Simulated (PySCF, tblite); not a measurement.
# C₃H₂BrN₃: vibronic structure

Aim: compute the vibronic structure of C₃H₂BrN₃ (`Brc1ncncn1`).

Programs: tblite 0.8.0 and PySCF 2.14.0, with routines of our own; each step states its level. All values are computed. Atoms count from 0.

## Step 1: The starting structure

9 atoms, charge 0, multiplicity 1; geometry from: force field or distance geometry start.

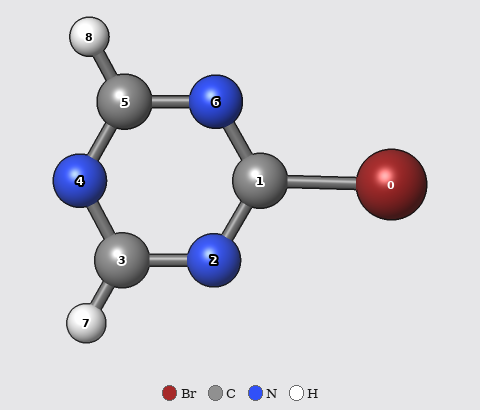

The starting geometry (bromine red, carbon grey, nitrogen blue, hydrogen white).

## Step 2: Optimising the geometry with GFN2-xTB

Job settings and geometry (Å):

```
{"job": {"kind": "relax", "xc": "GFN2-xTB", "basis": "xTB"}, "charge": 0, "multiplicity": 1}
Br     3.181700    -0.161900     0.016000
C      1.245600    -0.038500    -0.003700
N      0.518500    -1.191900    -0.023800
C     -0.836300    -1.145200    -0.044400
N     -1.417100     0.057200    -0.002900
C     -0.714700     1.204100     0.020000
N      0.633300     1.155900     0.027100
H     -1.400100    -2.058400    -0.057800
H     -1.197400     2.184500     0.044300
```

On the command line:

```console
OMP_NUM_THREADS=1 python excited_run.py task.json out
```

One launch serves the whole session: the jobs run in the order shown.

The program printed:

```text
step      E/eV     max force
  0    -551.34732    3.939
  1    -551.65623    1.414
  2    -551.75392    1.144
  3    -551.83369    0.684
  4    -551.84488    0.259
  5    -551.84694    0.093
  6    -551.84747    0.069
  7    -551.84772    0.056
  8    -551.84785    0.027
  9    -551.84790    0.017
 10    -551.84791    0.014
 11    -551.84792    0.012
 12    -551.84794    0.016
 13    -551.84796    0.013
 14    -551.84797    0.006
```

Hardware: 1 thread of Arm Neoverse V1, shared host.

The steps of the relaxation:

```csv
step,energy from step 0 (eV),largest force (eV/Å)
0,0.0000,3.9386
1,-0.3089,1.4136
2,-0.4066,1.1436
3,-0.4864,0.6835
4,-0.4976,0.2585
5,-0.4996,0.0930
6,-0.5002,0.0691
7,-0.5004,0.0560
8,-0.5005,0.0266
9,-0.5006,0.0168
10,-0.5006,0.0139
11,-0.5006,0.0120
12,-0.5006,0.0164
13,-0.5006,0.0130
14,-0.5007,0.0061
```

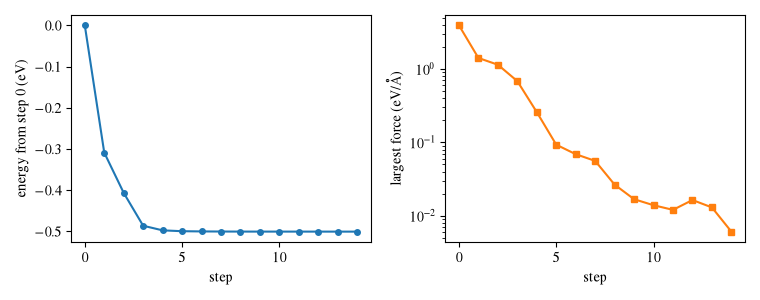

Energy and largest force along the relaxation.

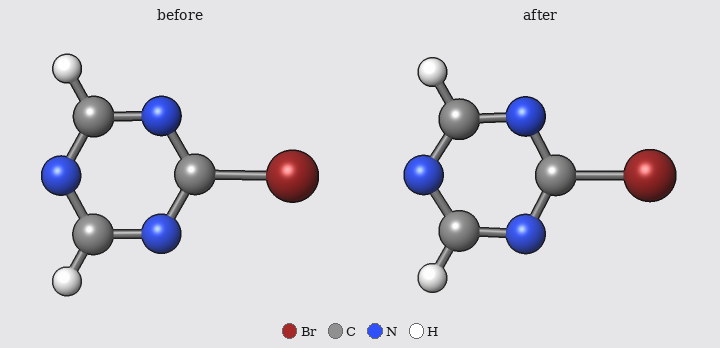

The geometry before (left) and after (right).

Close pairs (by a distance rule), those that changed most:

| bond | before (Å) | after (Å) | change (Å) |
| --- | --- | --- | --- |
| Br0–C1 | 1.940 | 1.874 | -0.066 |
| C1–N2 | 1.364 | 1.318 | -0.046 |
| N2–C3 | 1.356 | 1.321 | -0.035 |
| C5–N6 | 1.349 | 1.321 | -0.028 |
| C1–N6 | 1.343 | 1.318 | -0.025 |
| N4–C5 | 1.345 | 1.321 | -0.024 |
| C3–N4 | 1.336 | 1.321 | -0.015 |
| C5–H8 | 1.093 | 1.082 | -0.011 |

The end geometry stands in the next job.

## Step 3: Vibrational analysis with GFN2-xTB

Job settings and geometry (Å):

```
{"job": {"kind": "ir", "xc": "GFN2-xTB", "basis": "xTB"}, "charge": 0, "multiplicity": 1}
Br     3.061343    -0.144143     0.013113
C      1.189440    -0.055593     0.001835
N      0.534702    -1.199057    -0.029594
C     -0.780964    -1.078013    -0.032953
N     -1.437153     0.068751    -0.008052
C     -0.675704     1.148433     0.020850
N      0.645523     1.144725     0.026389
H     -1.358726    -1.992479    -0.058342
H     -1.164900     2.113370     0.041574
```

The program printed:

```text
mode    cm-1     km/mol
  1     124.3      1.07
  2     242.1      0.04
  3     296.2      0.00
  4     309.9      3.82
  5     436.4      0.00
  6     650.8     24.01
  7     708.6     46.00
  8     750.0     54.22
  9     869.6      0.22
 10     935.9      0.00
 11    1046.9      0.08
 12    1123.3     67.14
 13    1154.4     16.72
 14    1187.6      0.02
 15    1211.7      1.34
 16    1341.3      1.40
 17    1346.1    137.85
 18    1541.5    503.37
 19    1546.8    210.44
 20    3066.3      6.52
 21    3067.0      4.33
```

The strongest bands and the atoms that carry them (share of the mass-weighted mode):

```csv
cm⁻¹,km/mol,atoms
651,24.0,"N2 24 %, N6 24 %, C5 22 %, C3 22 %"
709,46.0,"C1 25 %, N4 25 %, N6 11 %, N2 11 %"
750,54.2,"C1 35 %, N6 16 %, N2 16 %"
1123,67.1,"C1 37 %, C5 20 %, C3 20 %"
1154,16.7,"H7 32 %, H8 32 %, C1 12 %"
1346,137.8,"N2 23 %, N6 22 %, H8 14 %, H7 14 %"
1542,503.4,"C5 31 %, C3 31 %, N2 13 %, N6 13 %"
1547,210.4,"C1 38 %, N4 19 %, C3 11 %, C5 11 %"
```

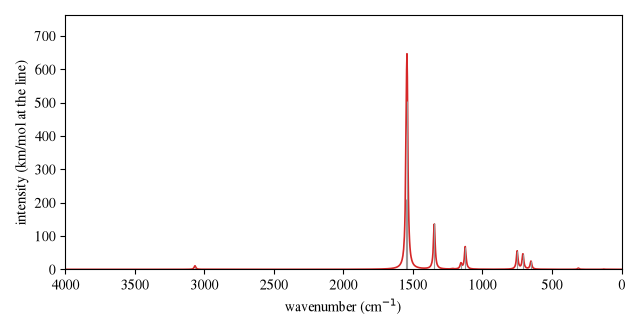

The infrared spectrum from these modes, unscaled. Lines are broadened to a width of 14 cm⁻¹ (Lorentzian).

## Step 4: Vibronic structure: TDDFT PBE/def2-SVP

Settings changed since step 3:

```diff
@@ -1,2 +1,2 @@
-{"job": {"kind": "ir", "xc": "GFN2-xTB", "basis": "xTB"}, "charge": 0, "multiplicity": 1}
+{"job": {"kind": "vib", "xc": "PBE", "basis": "def2-SVP", "tda": false}, "charge": 0, "multiplicity": 1}
 Br     3.061343    -0.144143     0.013113
```

Level: TDDFT PBE/def2-SVP vertical-gradient vibronic structure (displaced harmonic oscillators, Condon), gas phase.

The program printed:

```text
final grid: 43176 points
cycle   1  E = -2852.6366140528  dE =  1.852e-01  |g| = 5.246e-01  |ddm| = 3.782e+00
cycle   2  E = -2852.4422141488  dE =  1.944e-01  |g| = 1.057e+00  |ddm| = 1.365e+00
cycle   3  E = -2852.6924209542  dE = -2.502e-01  |g| = 1.130e-01  |ddm| = 9.453e-01
cycle   4  E = -2852.6934902921  dE = -1.069e-03  |g| = 9.436e-02  |ddm| = 1.952e-01
cycle   5  E = -2852.6957643323  dE = -2.274e-03  |g| = 1.230e-02  |ddm| = 9.290e-02
cycle   6  E = -2852.6957894919  dE = -2.516e-05  |g| = 7.036e-03  |ddm| = 2.138e-02
cycle   7  E = -2852.6958026436  dE = -1.315e-05  |g| = 5.437e-04  |ddm| = 1.006e-02
cycle   8  E = -2852.6958027244  dE = -8.075e-08  |g| = 1.927e-04  |ddm| = 1.063e-03
cycle   9  E = -2852.6958027324  dE = -8.044e-09  |g| = 8.649e-05  |ddm| = 3.035e-04
cycle  10  E = -2852.6958027342  dE = -1.771e-09  |g| = 2.273e-05  |ddm| = 9.637e-05
cycle  11  E = -2852.6958027343  dE = -6.548e-11  |g| = 3.316e-06  |ddm| = 2.124e-05
converged SCF energy = -2852.6958027343

Singlet excitations (eV, f): 3.811 (0.0000)  3.888 (0.0022)  3.947 (0.0000)  4.120 (0.0058)  4.545 (0.0016)  4.545 (0.0030)

State S1  3.8110 eV  f = 0.00000  H-1->L 0.58, H->L+1 0.41
  relaxed dipole 0.856 D, largest gradient of the excitation energy 0.0498 Eh/bohr
  mode    cm-1        S   lambda/meV  Raman
   11   1046.9    0.8321     108.0   1.000
   12   1123.3    0.4976      69.3   0.688
    7    708.6    0.4565      40.1   0.251
   18   1541.5    0.0419       8.0   0.109
   17   1346.1    0.0371       6.2   0.074
   21   3067.0    0.0060       2.3   0.062
  reorganisation energy 0.2349 eV, total S 1.876, 0-0 3.5761 eV
  absorption maximum 3.710 eV, width 0.298 eV

State T1  3.4294 eV  f = 0.00000  H->L 0.93
  relaxed dipole 1.185 D, largest gradient of the excitation energy 0.0677 Eh/bohr
  mode    cm-1        S   lambda/meV  Raman
   11   1046.9    0.8559     111.1   0.729
   18   1541.5    0.5413     103.4   1.000
   12   1123.3    0.3788      52.8   0.372
   17   1346.1    0.2318      38.7   0.327
    4    309.9    0.6087      23.4   0.045
    7    708.6    0.1564      13.7   0.061
   21   3067.0    0.0052       2.0   0.038
  reorganisation energy 0.3459 eV, total S 2.782, 0-0 3.0834 eV
  absorption maximum 3.399 eV, width 0.558 eV
```

It took 19 s on 1 thread of Arm Neoverse V1, shared host; peak memory 0.6 GiB.

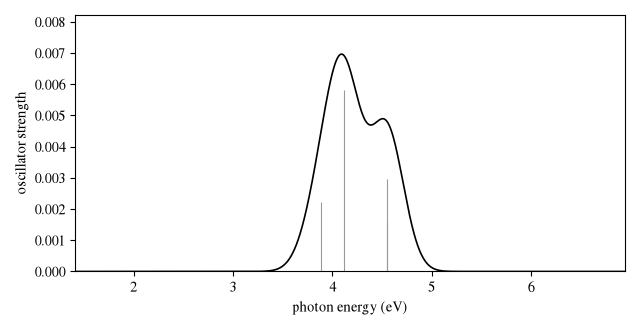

Absorption lines of the singlets. Lines are broadened to a width of 0.40 eV (Gaussian).

## Step 5: Vibronic structure: TDA wB97X/cc-pVDZ

Settings changed since step 4:

```diff
@@ -1,2 +1,2 @@
-{"job": {"kind": "vib", "xc": "PBE", "basis": "def2-SVP", "tda": false}, "charge": 0, "multiplicity": 1}
+{"job": {"kind": "vib", "xc": "wB97X", "basis": "cc-pVDZ", "tda": true, "nstates": 2}, "charge": 0, "multiplicity": 1}
 Br     3.061343    -0.144143     0.013113
```

With the program's defaults for keys left out, this is: TDA wB97X/cc-pVDZ vertical-gradient vibronic structure (displaced harmonic oscillators, Condon), gas phase.

The program printed:

```text
final grid: 43176 points
cycle   1  E = -2853.7415464203  dE =  7.884e-01  |g| = 6.945e-01  |ddm| = 5.813e+00
cycle   2  E = -2853.7696543195  dE = -2.811e-02  |g| = 6.885e-01  |ddm| = 1.946e+00
cycle   3  E = -2853.8650924127  dE = -9.544e-02  |g| = 6.140e-02  |ddm| = 9.945e-01
cycle   4  E = -2853.8659594313  dE = -8.670e-04  |g| = 4.270e-02  |ddm| = 1.631e-01
cycle   5  E = -2853.8664604317  dE = -5.010e-04  |g| = 1.202e-02  |ddm| = 7.617e-02
cycle   6  E = -2853.8665049565  dE = -4.452e-05  |g| = 4.296e-03  |ddm| = 2.389e-02
cycle   7  E = -2853.8665145975  dE = -9.641e-06  |g| = 1.571e-03  |ddm| = 1.180e-02
cycle   8  E = -2853.8665158274  dE = -1.230e-06  |g| = 6.774e-04  |ddm| = 4.011e-03
cycle   9  E = -2853.8665160089  dE = -1.816e-07  |g| = 1.187e-04  |ddm| = 1.798e-03
cycle  10  E = -2853.8665160179  dE = -8.998e-09  |g| = 3.448e-05  |ddm| = 4.628e-04
cycle  11  E = -2853.8665160186  dE = -6.339e-10  |g| = 5.822e-06  |ddm| = 1.716e-04
converged SCF energy = -2853.8665160186

Singlet excitations (eV, f): 4.923 (0.0000)  5.049 (0.0053)

State S1  4.9228 eV  f = 0.00000  H-1->L 0.73, H->L+1 0.23
  relaxed dipole 1.544 D, largest gradient of the excitation energy 0.0657 Eh/bohr
  mode    cm-1        S   lambda/meV  Raman
   11   1046.9    1.2559     163.0   1.000
    7    708.6    1.2775     112.2   0.466
   12   1123.3    0.5798      80.8   0.532
   18   1541.5    0.3500      66.9   0.604
   17   1346.1    0.0979      16.3   0.129
   21   3067.0    0.0084       3.2   0.057
    4    309.9    0.0493       1.9   0.003
  reorganisation energy 0.4454 eV, total S 3.622, 0-0 4.4775 eV
  absorption maximum 4.831 eV, width 0.568 eV

State T1  4.4299 eV  f = 0.00000  H->L 0.61, H-1->L+1 0.22, H-3->L 0.13
  relaxed dipole 0.169 D, largest gradient of the excitation energy 0.0561 Eh/bohr
  mode    cm-1        S   lambda/meV  Raman
   11   1046.9    1.4033     182.2   1.000
   12   1123.3    0.7068      98.4   0.580
    4    309.9    0.7177      27.6   0.045
   18   1541.5    0.1411      27.0   0.218
   17   1346.1    0.0493       8.2   0.058
    7    708.6    0.0846       7.4   0.028
  reorganisation energy 0.3537 eV, total S 3.114, 0-0 4.0761 eV
  absorption maximum 4.344 eV, width 0.434 eV
```

Wall time 18 s (1 thread of Arm Neoverse V1, shared host); peak memory 0.77 GiB.

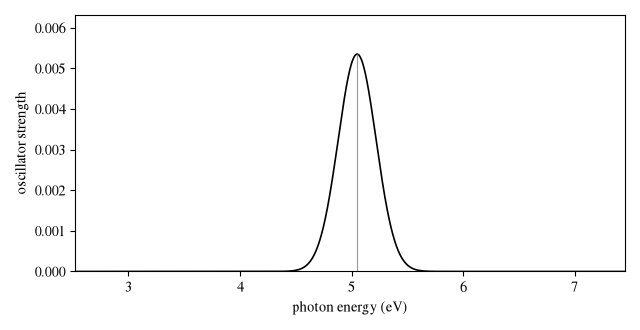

Absorption lines of the singlets. Lines are broadened to a width of 0.40 eV (Gaussian).

## Step 6: Outcome

| quantity | value |
| --- | --- |
| strongest single infrared mode (GFN2-xTB) | 1542 cm⁻¹, 503 km/mol |
| zero-point energy (GFN2-xTB) | 32.8 kcal/mol |
| S1: vertical, reorganisation, 0-0, total S (step 4, TDDFT PBE/def2-SVP, modes from GFN2-xTB) | 3.81, 0.23, 3.58 eV; 1.9 |
| T1: vertical, reorganisation, 0-0, total S (step 4, TDA PBE/def2-SVP, modes from GFN2-xTB) | 3.43, 0.35, 3.08 eV; 2.8 |
| S1: vertical, reorganisation, 0-0, total S (step 5, TDA wB97X/cc-pVDZ, modes from GFN2-xTB) | 4.92, 0.45, 4.48 eV; 3.6 |
| T1: vertical, reorganisation, 0-0, total S (step 5, TDA wB97X/cc-pVDZ, modes from GFN2-xTB) | 4.43, 0.35, 4.08 eV; 3.1 |

**Reading.** All 21 modes are real, so the xTB geometry is a minimum. The strongest single mode, at 1542 cm⁻¹, is carried by C5, C3, N2, N6. GFN2-xTB is a fitted tight-binding method: band positions and strengths are rough. Its intensities can rank the bands wrongly. Steps that list no spin-orbit terms leave them out, which matters at and beside the heavy atoms. The vibronic model keeps the ground-state modes (from xTB) and shifts them along the gradient alone, so it can miss much of the relaxation that a full optimisation finds.
